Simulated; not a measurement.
# An S vacancy in chalcopyrite AgGaS2, 63 atoms, charge +2, part 2 of 2

PAW. The steps go on from the part before.

### Step 4. Nudged elastic band for the jump

in.yaml reads:

```yaml
crystal:
  lattice:
    - [11.304185, 0.000002, -0.000026]
    - [0.000002, 11.304185, -0.000026]
    - [-0.000023, -0.000023, 10.495578]
  atoms:
    - { symbol: Ag, position: [0.001478, 0.997838, 0.004299] }
    - { symbol: Ag, position: [0.993975, 0.498576, 0.990387] }
    - { symbol: Ag, position: [0.500346, 0.993139, 0.996423] }
    - { symbol: Ag, position: [0.499245, 0.497555, 0.003158] }
    - { symbol: Ag, position: [0.000023, 0.254183, 0.248101] }
    - { symbol: Ag, position: [0.992391, 0.753373, 0.262379] }
    - { symbol: Ag, position: [0.500198, 0.261662, 0.261109] }
    - { symbol: Ag, position: [0.498081, 0.753357, 0.252052] }
    - { symbol: Ag, position: [0.259363, 0.993974, 0.749630] }
    - { symbol: Ag, position: [0.245564, 0.512618, 0.757799] }
    - { symbol: Ag, position: [0.759199, 0.018814, 0.744210] }
    - { symbol: Ag, position: [0.788642, 0.474805, 0.785362] }
    - { symbol: Ag, position: [0.255950, 0.255524, 0.503060] }
    - { symbol: Ag, position: [0.245131, 0.738566, 0.494907] }
    - { symbol: Ag, position: [0.758797, 0.231376, 0.510125] }
    - { symbol: Ag, position: [0.788265, 0.777380, 0.465434] }
    - { symbol: Ga, position: [0.006356, 0.003687, 0.498382] }
    - { symbol: Ga, position: [0.000337, 0.495251, 0.500197] }
    - { symbol: Ga, position: [0.498714, 0.000469, 0.498143] }
    - { symbol: Ga, position: [0.465712, 0.446738, 0.450976] }
    - { symbol: Ga, position: [0.249701, 0.001749, 0.249051] }
    - { symbol: Ga, position: [0.239210, 0.499837, 0.241009] }
    - { symbol: Ga, position: [0.746761, 0.003483, 0.248585] }
    - { symbol: Ga, position: [0.749131, 0.499808, 0.242789] }
    - { symbol: Ga, position: [0.249433, 0.247920, 0.999810] }
    - { symbol: Ga, position: [0.240031, 0.750119, 0.007637] }
    - { symbol: Ga, position: [0.746055, 0.248521, 0.000099] }
    - { symbol: Ga, position: [0.748345, 0.751824, 0.006040] }
    - { symbol: Ga, position: [0.006921, 0.246126, 0.751149] }
    - { symbol: Ga, position: [0.000695, 0.755110, 0.749246] }
    - { symbol: Ga, position: [0.499038, 0.249914, 0.750151] }
    - { symbol: Ga, position: [0.466732, 0.801288, 0.796182] }
    - { symbol: S, position: [0.139569, 0.125368, 0.125366] }
    - { symbol: S, position: [0.126039, 0.625817, 0.125065] }
    - { symbol: S, position: [0.632973, 0.126894, 0.125985] }
    - { symbol: S, position: [0.636307, 0.625892, 0.125317] }
    - { symbol: S, position: [0.117715, 0.123292, 0.625972] }
    - { symbol: S, position: [0.103378, 0.624235, 0.624981] }
    - { symbol: S, position: [0.603446, 0.123740, 0.625284] }
    - { symbol: S, position: [0.356018, 0.374865, 0.124315] }
    - { symbol: S, position: [0.356543, 0.873743, 0.125585] }
    - { symbol: S, position: [0.857192, 0.373783, 0.121648] }
    - { symbol: S, position: [0.857230, 0.876834, 0.127034] }
    - { symbol: S, position: [0.374588, 0.110040, 0.374507] }
    - { symbol: S, position: [0.372419, 0.601824, 0.365337] }
    - { symbol: S, position: [0.879267, 0.107540, 0.369130] }
    - { symbol: S, position: [0.871391, 0.601371, 0.376591] }
    - { symbol: S, position: [0.125576, 0.388323, 0.374620] }
    - { symbol: S, position: [0.128228, 0.889655, 0.375432] }
    - { symbol: S, position: [0.640574, 0.384800, 0.383927] }
    - { symbol: S, position: [0.624457, 0.890073, 0.375414] }
    - { symbol: S, position: [0.128123, 0.360032, 0.873996] }
    - { symbol: S, position: [0.125725, 0.861662, 0.874894] }
    - { symbol: S, position: [0.623639, 0.361055, 0.872991] }
    - { symbol: S, position: [0.637320, 0.867929, 0.868720] }
    - { symbol: S, position: [0.388742, 0.383771, 0.634358] }
    - { symbol: S, position: [0.388964, 0.864840, 0.613575] }
    - { symbol: S, position: [0.894792, 0.365564, 0.622804] }
    - { symbol: S, position: [0.894715, 0.884591, 0.627964] }
    - { symbol: S, position: [0.375808, 0.140159, 0.875073] }
    - { symbol: S, position: [0.374072, 0.646816, 0.884193] }
    - { symbol: S, position: [0.879925, 0.143260, 0.881691] }
    - { symbol: S, position: [0.871951, 0.650014, 0.874046] }
  symmetry: { detect: false }
kpoints:
  mp_grid: { grid: [1, 1, 1], shift: [0.25, 0.25, 0.25] }
hamiltonian:
  xc: pbesol
total_charge: 2
scf:
  occupations: { method: fermi_dirac, width: 0.01 }
neb:
  images: 5
  f_tol: 0.06
  max_iterations: 90
  relax_end_points: true
  final_atoms:
    - { symbol: Ag, position: [0.001478, 0.997838, 0.004299] }
    - { symbol: Ag, position: [0.993975, 0.498576, 0.990387] }
    - { symbol: Ag, position: [0.500346, 0.993139, 0.996423] }
    - { symbol: Ag, position: [0.499245, 0.497555, 0.003158] }
    - { symbol: Ag, position: [0.000023, 0.254183, 0.248101] }
    - { symbol: Ag, position: [0.992391, 0.753373, 0.262379] }
    - { symbol: Ag, position: [0.500198, 0.261662, 0.261109] }
    - { symbol: Ag, position: [0.498081, 0.753357, 0.252052] }
    - { symbol: Ag, position: [0.259363, 0.993974, 0.749630] }
    - { symbol: Ag, position: [0.245564, 0.512618, 0.757799] }
    - { symbol: Ag, position: [0.759199, 0.018814, 0.744210] }
    - { symbol: Ag, position: [0.788642, 0.474805, 0.785362] }
    - { symbol: Ag, position: [0.255950, 0.255524, 0.503060] }
    - { symbol: Ag, position: [0.245131, 0.738566, 0.494907] }
    - { symbol: Ag, position: [0.758797, 0.231376, 0.510125] }
    - { symbol: Ag, position: [0.788265, 0.777380, 0.465434] }
    - { symbol: Ga, position: [0.006356, 0.003687, 0.498382] }
    - { symbol: Ga, position: [0.000337, 0.495251, 0.500197] }
    - { symbol: Ga, position: [0.498714, 0.000469, 0.498143] }
    - { symbol: Ga, position: [0.465712, 0.446738, 0.450976] }
    - { symbol: Ga, position: [0.249701, 0.001749, 0.249051] }
    - { symbol: Ga, position: [0.239210, 0.499837, 0.241009] }
    - { symbol: Ga, position: [0.746761, 0.003483, 0.248585] }
    - { symbol: Ga, position: [0.749131, 0.499808, 0.242789] }
    - { symbol: Ga, position: [0.249433, 0.247920, 0.999810] }
    - { symbol: Ga, position: [0.240031, 0.750119, 0.007637] }
    - { symbol: Ga, position: [0.746055, 0.248521, 0.000099] }
    - { symbol: Ga, position: [0.748345, 0.751824, 0.006040] }
    - { symbol: Ga, position: [0.006921, 0.246126, 0.751149] }
    - { symbol: Ga, position: [0.000695, 0.755110, 0.749246] }
    - { symbol: Ga, position: [0.499038, 0.249914, 0.750151] }
    - { symbol: Ga, position: [0.466732, 0.801288, 0.796182] }
    - { symbol: S, position: [0.139569, 0.125368, 0.125366] }
    - { symbol: S, position: [0.126039, 0.625817, 0.125065] }
    - { symbol: S, position: [0.632973, 0.126894, 0.125985] }
    - { symbol: S, position: [0.636307, 0.625892, 0.125317] }
    - { symbol: S, position: [0.117715, 0.123292, 0.625972] }
    - { symbol: S, position: [0.103378, 0.624235, 0.624981] }
    - { symbol: S, position: [0.603446, 0.123740, 0.625284] }
    - { symbol: S, position: [0.356018, 0.374865, 0.124315] }
    - { symbol: S, position: [0.356543, 0.873743, 0.125585] }
    - { symbol: S, position: [0.857192, 0.373783, 0.121648] }
    - { symbol: S, position: [0.857230, 0.876834, 0.127034] }
    - { symbol: S, position: [0.374588, 0.110040, 0.374507] }
    - { symbol: S, position: [0.372419, 0.601824, 0.365337] }
    - { symbol: S, position: [0.879267, 0.107540, 0.369130] }
    - { symbol: S, position: [0.871391, 0.601371, 0.376591] }
    - { symbol: S, position: [0.125576, 0.388323, 0.374620] }
    - { symbol: S, position: [0.128228, 0.889655, 0.375432] }
    - { symbol: S, position: [0.640574, 0.384800, 0.383927] }
    - { symbol: S, position: [0.624457, 0.890073, 0.375414] }
    - { symbol: S, position: [0.128123, 0.360032, 0.873996] }
    - { symbol: S, position: [0.125725, 0.861662, 0.874894] }
    - { symbol: S, position: [0.623639, 0.361055, 0.872991] }
    - { symbol: S, position: [0.609130, 0.625000, 0.625000] }
    - { symbol: S, position: [0.388742, 0.383771, 0.634358] }
    - { symbol: S, position: [0.388964, 0.864840, 0.613575] }
    - { symbol: S, position: [0.894792, 0.365564, 0.622804] }
    - { symbol: S, position: [0.894715, 0.884591, 0.627964] }
    - { symbol: S, position: [0.375808, 0.140159, 0.875073] }
    - { symbol: S, position: [0.374072, 0.646816, 0.884193] }
    - { symbol: S, position: [0.879925, 0.143260, 0.881691] }
    - { symbol: S, position: [0.871951, 0.650014, 0.874046] }
```

Run with:

```console
$ dft run in.yaml --threads 8 --pin off --max-ram 118750MiB --runs-dir r --events-out ev --progress --plain --backend cuda --devices 0,
```

The log of this run was not kept. Its report gave:

```tsv
item	value
plane waves	26175
k points	1
bands	418
electrons	696
SCF iterations of the last step	7
free energy (eV)	-207723.8909
E at zero smearing (eV)	-207723.8909
Fermi energy (eV)	8.180
largest force (eV/Å)	0.033 on atom 28
```

Wall time 76 s (1 × NVIDIA GB300 Max-Q with 8 threads of Arm Neoverse-V2, shared host); peak host memory 3.2 GiB.

The converged band, image by image:

```tsv
image	path (Å)	energy (eV)	S55: x	y	z (Å)
0	0.00	0.000	7.206	9.810	9.118
1	0.97	0.412	7.335	9.417	8.718
2	1.95	0.818	7.505	8.874	8.259
3	2.92	1.108	7.487	8.210	7.998
4	3.90	1.302	7.347	7.870	7.522
5	4.93	0.709	7.004	7.322	6.926
6	5.97	0.000	6.793	7.034	6.458
```

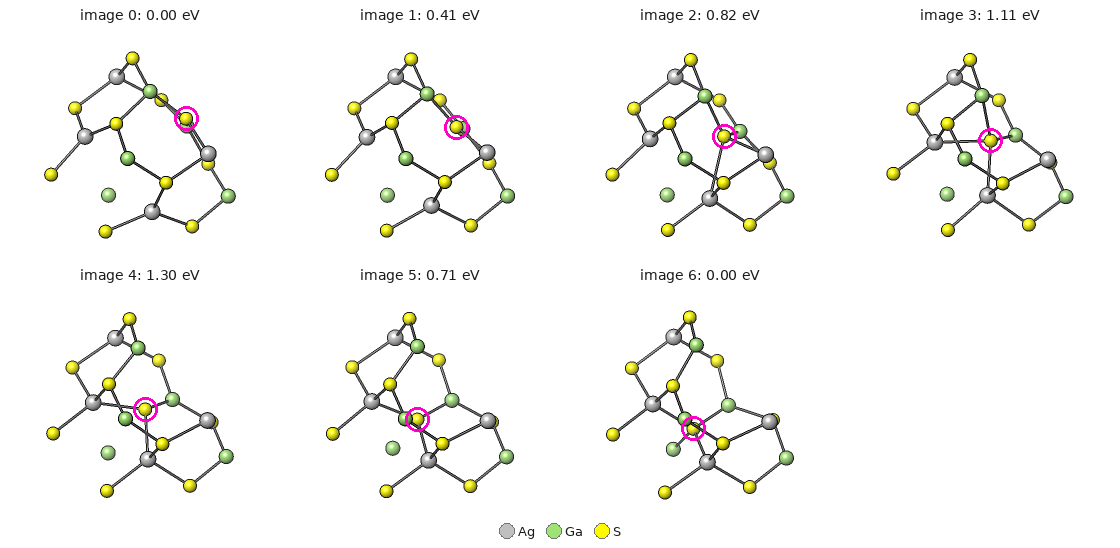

The atoms about the path in each image; S55 is ringed.

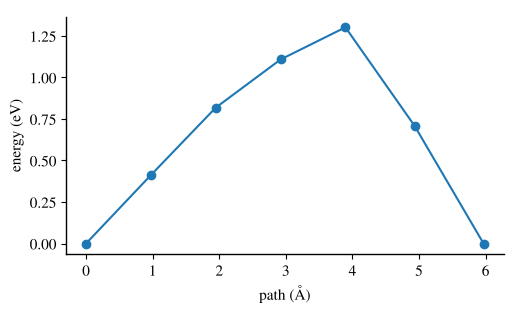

Energy along the path.

At the highest image the nearest atoms to S55 are Ga32 at 2.13 Å, Ag16 at 2.44 Å, Ag12 at 2.48 Å, S63 at 3.26 Å, S59 at 3.56 Å.

The barrier read from these images is 1.30 eV, at the single k point (¼, ¼, ¼) in a cell of 63 atoms.

### Step 5. HSE06 on the same atoms

in.yaml reads:

```yaml
crystal:
  lattice:
    - [11.304185, 0.000002, -0.000026]
    - [0.000002, 11.304185, -0.000026]
    - [-0.000023, -0.000023, 10.495578]
  atoms:
    - { symbol: Ag, position: [0.009504, 0.005999, 0.000730] }
    - { symbol: Ag, position: [0.010258, 0.495255, 0.008970] }
    - { symbol: Ag, position: [0.476649, 0.034238, 0.036007] }
    - { symbol: Ag, position: [0.500124, 0.499630, 0.997579] }
    - { symbol: Ag, position: [0.000626, 0.252062, 0.254178] }
    - { symbol: Ag, position: [0.987035, 0.754350, 0.252419] }
    - { symbol: Ag, position: [0.499323, 0.253023, 0.249641] }
    - { symbol: Ag, position: [0.504678, 0.748898, 0.249233] }
    - { symbol: Ag, position: [0.239188, 0.009502, 0.748960] }
    - { symbol: Ag, position: [0.241917, 0.507974, 0.753598] }
    - { symbol: Ag, position: [0.777559, 0.030259, 0.718294] }
    - { symbol: Ag, position: [0.742677, 0.499611, 0.750290] }
    - { symbol: Ag, position: [0.255715, 0.260215, 0.501117] }
    - { symbol: Ag, position: [0.248855, 0.743053, 0.492429] }
    - { symbol: Ag, position: [0.757426, 0.232640, 0.517318] }
    - { symbol: Ag, position: [0.736646, 0.744485, 0.509834] }
    - { symbol: Ga, position: [0.005274, 0.999750, 0.498689] }
    - { symbol: Ga, position: [0.994693, 0.501869, 0.499005] }
    - { symbol: Ga, position: [0.494835, 0.997207, 0.495407] }
    - { symbol: Ga, position: [0.478130, 0.457503, 0.464680] }
    - { symbol: Ga, position: [0.250209, 0.000090, 0.250007] }
    - { symbol: Ga, position: [0.244445, 0.500797, 0.246287] }
    - { symbol: Ga, position: [0.748048, 0.998957, 0.255772] }
    - { symbol: Ga, position: [0.750920, 0.497858, 0.251051] }
    - { symbol: Ga, position: [0.248725, 0.251538, 0.000238] }
    - { symbol: Ga, position: [0.245171, 0.753630, 0.002020] }
    - { symbol: Ga, position: [0.752167, 0.252388, 0.999973] }
    - { symbol: Ga, position: [0.789407, 0.721861, 0.026528] }
    - { symbol: Ga, position: [0.999576, 0.254355, 0.748264] }
    - { symbol: Ga, position: [0.004220, 0.754018, 0.748186] }
    - { symbol: Ga, position: [0.500710, 0.246550, 0.752837] }
    - { symbol: Ga, position: [0.467569, 0.743386, 0.729950] }
    - { symbol: S, position: [0.142349, 0.128509, 0.128996] }
    - { symbol: S, position: [0.136706, 0.632337, 0.131647] }
    - { symbol: S, position: [0.645617, 0.126648, 0.127804] }
    - { symbol: S, position: [0.642569, 0.622316, 0.122380] }
    - { symbol: S, position: [0.108206, 0.133628, 0.618038] }
    - { symbol: S, position: [0.106745, 0.625982, 0.620349] }
    - { symbol: S, position: [0.601614, 0.116551, 0.628213] }
    - { symbol: S, position: [0.357879, 0.377339, 0.124007] }
    - { symbol: S, position: [0.361274, 0.873153, 0.126621] }
    - { symbol: S, position: [0.860829, 0.375424, 0.126545] }
    - { symbol: S, position: [0.859304, 0.884234, 0.117666] }
    - { symbol: S, position: [0.372756, 0.111644, 0.374885] }
    - { symbol: S, position: [0.379163, 0.603620, 0.369996] }
    - { symbol: S, position: [0.877632, 0.106626, 0.373348] }
    - { symbol: S, position: [0.865275, 0.612785, 0.379538] }
    - { symbol: S, position: [0.122796, 0.393739, 0.376077] }
    - { symbol: S, position: [0.124639, 0.888566, 0.370567] }
    - { symbol: S, position: [0.637449, 0.376997, 0.380066] }
    - { symbol: S, position: [0.623925, 0.887316, 0.377589] }
    - { symbol: S, position: [0.126162, 0.359765, 0.873715] }
    - { symbol: S, position: [0.125454, 0.862781, 0.874305] }
    - { symbol: S, position: [0.623624, 0.356826, 0.875243] }
    - { symbol: S, position: [0.649917, 0.696178, 0.716665] }
    - { symbol: S, position: [0.391788, 0.381332, 0.635544] }
    - { symbol: S, position: [0.373055, 0.880987, 0.618421] }
    - { symbol: S, position: [0.885583, 0.378456, 0.626902] }
    - { symbol: S, position: [0.893996, 0.874787, 0.620763] }
    - { symbol: S, position: [0.369355, 0.140994, 0.871997] }
    - { symbol: S, position: [0.369495, 0.641356, 0.880581] }
    - { symbol: S, position: [0.880416, 0.144432, 0.879268] }
    - { symbol: S, position: [0.889862, 0.632158, 0.873992] }
  symmetry: { detect: false }
kpoints:
  mp_grid: { grid: [1, 1, 1], shift: [0.25, 0.25, 0.25] }
hamiltonian:
  xc: hse06
total_charge: 2
scf:
  occupations: { method: fermi_dirac, width: 0.01 }
output:
  forces: true
  eigenvalues: true
  populations: true
  charged_corrections: { epsilon: 9 }
  eigenstates: { kpoints: [[0.25, 0.25, 0.25]], e_range: [-6.0, 6.0], localisation: true }
```

Run with:

```console
$ dft run in.yaml --threads 8 --pin off --max-ram 118750MiB --runs-dir r --events-out ev --progress --plain --backend cuda --devices 0,
```

Only the run's report was kept, not its log:

```tsv
item	value
plane waves	26175
k points	1
bands	418
electrons	696
SCF iterations	25
outer exchange loops	3
free energy (eV)	-210066.0840
E at zero smearing (eV)	-210066.0840
Fermi energy (eV)	8.178
largest force (eV/Å)	0.541 on atom 55
monopole term (eV)	0.822
```

It took 44 s on 1 × NVIDIA GB300 Max-Q with 8 threads of Arm Neoverse-V2, shared host; peak host memory 4.7 GiB.

At the single k point (¼, ¼, ¼) the filled levels end at 6.823 eV and the empty ones begin at 9.533 eV, a spacing of 2.71 eV.

Frontier states and how far they spread:

```tsv
level (eV)	spin	filling	atoms sharing it	main element	its share	largest atom
-0.47	both	2.00	40.5	S	0.60	–
-0.42	both	2.00	33.4	S	0.61	–
-0.38	both	2.00	34.9	S	0.60	–
-0.33	both	2.00	30.9	S	0.60	–
-0.26	both	2.00	34.5	S	0.61	–
0.00	both	2.00	11.7	S	0.61	S55 (0.21)
2.71	both	0.00	39.7	S	0.48	–
3.04	both	0.00	13.4	Ga	0.48	Ga28 (0.21)
```

### Step 6. What came out

What follows sums up all 2 parts.

| level | time | top filled to lowest empty (eV) |
| --- | --- | --- |
| PBEsol, relaxation | 13 s (GPU) | 1.64 |
| HSE06 | 44 s (GPU) | 2.73 |
| HSE06, at the band's top | 44 s (GPU) | 2.71 |

```
                   quantity                             value
                 relaxation  9 recorded steps, 1.52 eV gained
              largest shift                     0.87 Å (Ga32)
barrier forwards, backwards                     1.30, 1.30 eV
                       jump                       S by 3.87 Å
            band iterations                                 8
    top less start by HSE06                           1.27 eV
```

**Reading.** Relaxation gains 1.52 eV, with shifts up to 0.87 Å (Ga32). The PBEsol barrier is 1.30 eV forwards and 1.30 eV back, about 50 times kT at 300 K, without charge corrections. The cell's size and k points aren't converged for it. The top is a first-order saddle. On the same two geometries HSE06 gives 1.27 eV. At the same k points, PBEsol gives a spacing 1.10 eV smaller than the 2.73 eV of HSE06. In a defect cell this spacing can involve defect levels, so it need not be the gap.
